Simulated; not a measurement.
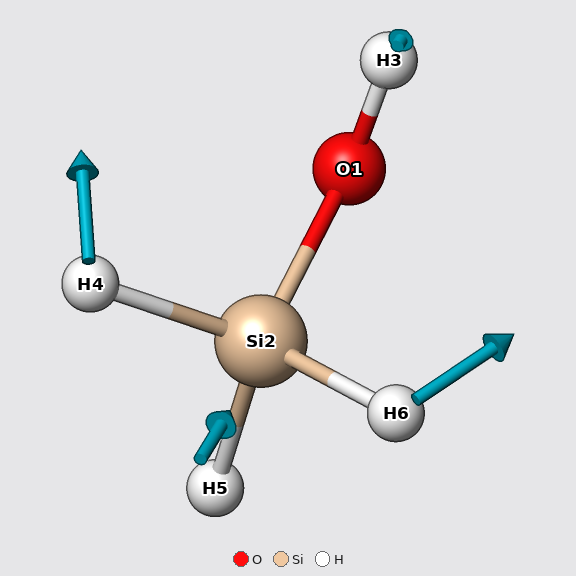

The arrows show one normal mode. Harmonic vibrations computed with RKS PBE0-D4/def2-TZVP at a stationary point of the same level.

What kind of motion is it?

Answer. Mostly angle bending.

Estimate its harmonic wavenumber.

Answer. 993 cm⁻¹; it is mode 8 of 12 counted from the lowest.

Time and hardware: the PBE0-D4/def2-TZVP vibrational analysis behind this (6 atoms in its input) took 12 s on 4 threads of AMD EPYC 7R13. The host was shared, and the program was a development build.
